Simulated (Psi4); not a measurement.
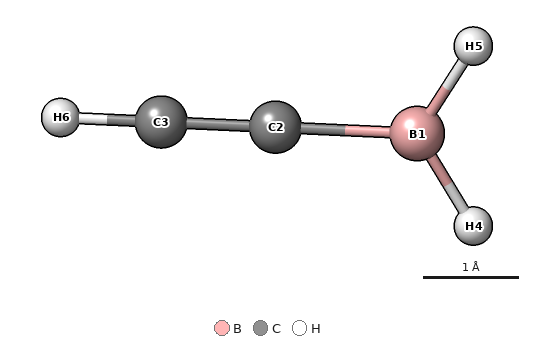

Figure 1. The structure as given in the input (ball-and-stick view, seen at a tilt; atoms are numbered from 1 in the order of the input). Bond lengths as drawn: B–C 1.50 Å, B–H 1.19 Å, C–C 1.21 Å and C–H 1.07 Å.

# Run report: C$_{2}$H$_{3}$B, single-point calculation

The run: single-point calculation of C$_{2}$H$_{3}$B, SMILES BC#C. Method and program: HF/cc-pVTZ, RHF (Psi4 1.11).

The geometry comes from this level: PBE0-D4/def2-TZVP.

### Input (calc.in)
```
memory 1.6 GB

molecule {
  B     -0.830400     0.647300    -0.394300
  C      0.278600    -0.224100     0.117900
  C      1.172700    -0.926600     0.530500
  H     -1.756200     0.156700    -0.965700
  H     -0.783300     1.828200    -0.228600
  H      1.960800    -1.545600     0.894000
  symmetry c1
}

set globals {
  basis    cc-pVTZ
  scf_type df
  soscf    true
}

energy("scf")
```

Launch command:
```bash
psi4 -i calc.in -o calc.out -n 1
```

### Output
```
Psi4 1.11 release

   => Loading Basis Set <=

    Name: CC-PVTZ
    Role: ORBITAL
    Keyword: BASIS

         ---------------------------------------------------------
                                   SCF
                              RHF Reference
                        1 Threads,   1525 MiB Core
         ---------------------------------------------------------

  ==> Geometry <==

    Molecular point group: c1
    Full point group: C1

    Geometry (in Angstrom), charge = 0, multiplicity = 1:

       Center              X                  Y                   Z               Mass
    ------------   -----------------  -----------------  -----------------  -----------------
         B           -1.032600427909     0.811351616235    -0.476786239547    11.009305360000
         C            0.076399572091    -0.060048383765     0.035413760453    12.000000000000
         C            0.970499572091    -0.762548383765     0.448013760453    12.000000000000
         H           -1.958400427909     0.320751616235    -1.048186239547     1.007825032230
         H           -0.985500427909     1.992251616235    -0.311086239547     1.007825032230
         H            1.758599572091    -1.381548383765     0.811513760453     1.007825032230

  Running in c1 symmetry.

  Rotational constants: A =      7.80937  B =      0.30101  C =      0.28983 [cm^-1]
  Rotational constants: A = 234118.93046  B =   9023.92640  C =   8689.01539 [MHz]
  Nuclear repulsion =   46.738123143885240

  Charge       = 0
  Multiplicity = 1
  Electrons    = 20
  Nalpha       = 10
  Nbeta        = 10

  ==> Algorithm <==

  SCF Algorithm Type is DF.
  DIIS enabled.
  MOM disabled.
  Fractional occupation disabled.
  Guess Type is SAD.
  Energy threshold   = 1.00e-06
  Density threshold  = 1.00e-06
  Integral threshold = 1.00e-12

  ==> Primary Basis <==

  Basis Set: CC-PVTZ
    Blend: CC-PVTZ
    Number of shells: 48
    Number of basis functions: 132
    Number of Cartesian functions: 150
    Spherical Harmonics?: true
    Max angular momentum: 3

   => Loading Basis Set <=

    Name: (CC-PVTZ AUX)
    Role: JKFIT
    Keyword: DF_BASIS_SCF

  ==> Integral Setup <==

  DFHelper Memory: AOs need 0.046 GiB; user supplied 1.118 GiB.
  SCF_SUBTYPE=INCORE selected. In-core MEM_DF algorithm will be used.
  Using in-core AOs.

  ==> MemDFJK: Density-Fitted J/K Matrices <==

    J tasked:                   Yes
    K tasked:                   Yes
    wK tasked:                   No
    Memory [MiB]:              1144
    Algorithm:                 Core
    Schwarz Cutoff:           1E-12
    Mask sparsity (%):       1.8595
    Fitting Condition:        1E-10

   => Auxiliary Basis Set <=

  Basis Set: (CC-PVTZ AUX)
    Blend: CC-PVTZ-JKFIT
    Number of shells: 105
    Number of basis functions: 327
    Number of Cartesian functions: 393
    Spherical Harmonics?: true
    Max angular momentum: 4

  Minimum eigenvalue in the overlap matrix is 9.6658720148E-05.
  Reciprocal condition number of the overlap matrix is 1.6612610720E-05.
    Using symmetric orthogonalization.

  ==> Pre-Iterations <==

  SCF Guess: Superposition of Atomic Densities via on-the-fly atomic UHF (no occupation information).

   -------------------------
    Irrep   Nso     Nmo
   -------------------------
     A        132     132
   -------------------------
    Total     132     132
   -------------------------

  ==> Iterations <==

                           Total Energy        Delta E     RMS |[F,P]|

   @DF-RHF iter SAD:  -100.90954334558606   -1.00910e+02   0.00000e+00
   @DF-RHF iter   1:  -102.06811778810030   -1.15857e+00   2.35012e-03 DIIS/ADIIS
   @DF-RHF iter   2:  -102.11253181257935   -4.44140e-02   1.13595e-03 DIIS/ADIIS
   @DF-RHF iter   3:  -102.12372438824596   -1.11926e-02   2.88375e-04 SOSCF, nmicro=5
   @DF-RHF iter   4:  -102.12483695573974   -1.11257e-03   5.05955e-06 SOSCF, nmicro=5
   @DF-RHF iter   5:  -102.12483755019238   -5.94453e-07   3.46130e-07 SOSCF, nmicro=conv
  Energy and wave function converged.

  ==> Post-Iterations <==

    Orbital Energies [Eh]
    ---------------------

    Doubly Occupied:

       1A    -11.252612     2A    -11.224075     3A     -7.623263
       4A     -1.034704     5A     -0.789298     6A     -0.708379
       7A     -0.562303     8A     -0.523850     9A     -0.417844
      10A     -0.397081

    Virtual:

      11A      0.047430    12A      0.153642    13A      0.173281
      14A      0.177738    15A      0.206110    16A      0.229190
      17A      0.236362    18A      0.258446    19A      0.313731
      20A      0.366056    21A      0.384685    22A      0.459179
      23A      0.466611    24A      0.508294    25A      0.518882
      26A      0.541002    27A      0.561021    28A      0.582144
      29A      0.619845    30A      0.638786    31A      0.699304
      32A      0.714395    33A      0.717003    34A      0.788277
      35A      0.825199    36A      0.852562    37A      0.881952
      38A      0.951155    39A      0.973779    40A      1.005756
      41A      1.037063    42A      1.056482    43A      1.122364
      44A      1.151767    45A      1.209764    46A      1.211337
      47A      1.303983    48A      1.336161    49A      1.372643
      50A      1.399317    51A      1.498005    52A      1.559820
      53A      1.578897    54A      1.579454    55A      1.637327
      56A      1.659375    57A      1.718228    58A      1.792380
      59A      1.826020    60A      1.993356    61A      2.039740
      62A      2.148598    63A      2.195490    64A      2.220846
      65A      2.226878    66A      2.276738    67A      2.292785
      68A      2.300947    69A      2.381898    70A      2.404934
      71A      2.576140    72A      2.662478    73A      2.671859
      74A      2.734585    75A      2.741287    76A      2.832405
      77A      2.846914    78A      2.865086    79A      2.869335
      80A      2.943867    81A      2.951321    82A      3.179014
      83A      3.187867    84A      3.215314    85A      3.225594
      86A      3.237820    87A      3.240306    88A      3.246736
      89A      3.258617    90A      3.310762    91A      3.323816
      92A      3.367506    93A      3.440465    94A      3.441780
      95A      3.475957    96A      3.549988    97A      3.588887
      98A      3.711745    99A      3.792475   100A      3.840719
     101A      3.873008   102A      3.951749   103A      4.004305
     104A      4.069244   105A      4.119476   106A      4.238657
     107A      4.245840   108A      4.267354   109A      4.277784
     110A      4.304763   111A      4.423288   112A      4.429994
     113A      4.537395   114A      4.590809   115A      4.739743
     116A      4.787456   117A      4.806164   118A      4.862071
     119A      4.904202   120A      5.002586   121A      5.246498
     122A      5.276694   123A      5.324480   124A      5.373279
     125A      5.818576   126A      5.918119   127A      6.099491
     128A      6.217334   129A      6.524495   130A      8.689595
     131A     10.781494   132A     16.795499

    Final Occupation by Irrep:
              A
    DOCC [    10 ]
    NA   [    10 ]
    NB   [    10 ]

  @DF-RHF Final Energy:  -102.12483755019238

   => Energetics <=

    Nuclear Repulsion Energy =             46.7381231438852396
    One-Electron Energy =                -228.6591056944405125
    Two-Electron Energy =                  79.7961450003628840
    Total Energy =                       -102.1248375501923817

Computation Completed

Properties will be evaluated at   0.000000,   0.000000,   0.000000 [a0]

Properties computed using the SCF density matrix

 Multipole Moments:

 ------------------------------------------------------------------------------------
     Multipole            Electronic (a.u.)      Nuclear  (a.u.)        Total (a.u.)
 ------------------------------------------------------------------------------------

 L = 1.  Multiply by 2.5417464519 to convert [e a0] to [Debye]
 Dipole X            :          0.3764187           -0.1264389            0.2499799
 Dipole Y            :         -0.2957180            0.0994607           -0.1962573
 Dipole Z            :          0.1740043           -0.0588173            0.1151869
 Magnitude           :                                                    0.3380457

 ------------------------------------------------------------------------------------

	total time  =          0 seconds =       0.00 minutes

    Psi4 run time: 0:00:00.93
```

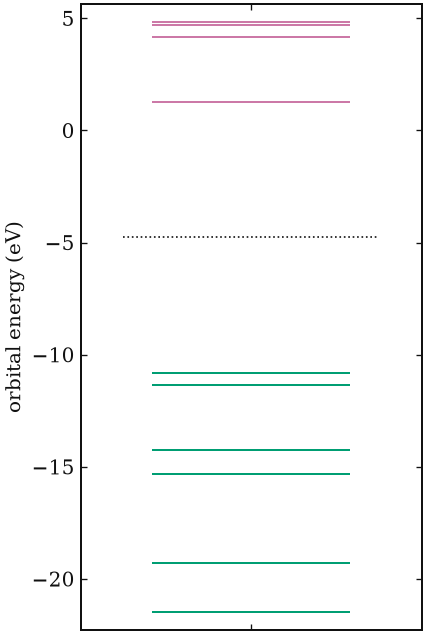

Figure 2. Orbital energies near the frontier; the dotted line parts filled from empty levels, and levels within 0.02 eV of each other stand side by side. Highest filled −10.81 eV, lowest empty 1.29 eV, 12.10 eV apart.

### Key numbers

| quantity | value |
| --- | --- |
| outcome | converged |
| total energy | −102.124838 hartree |
| basis functions | 132 |
| HOMO | −10.81 eV |
| LUMO | 1.29 eV |
| dipole moment | 0.86 D |
| hardware | 1 thread of Intel Xeon (Granite Rapids), 16 GiB of memory available, shared host |
| wall time | 1.7 s |
| peak memory | 0.24 GiB |
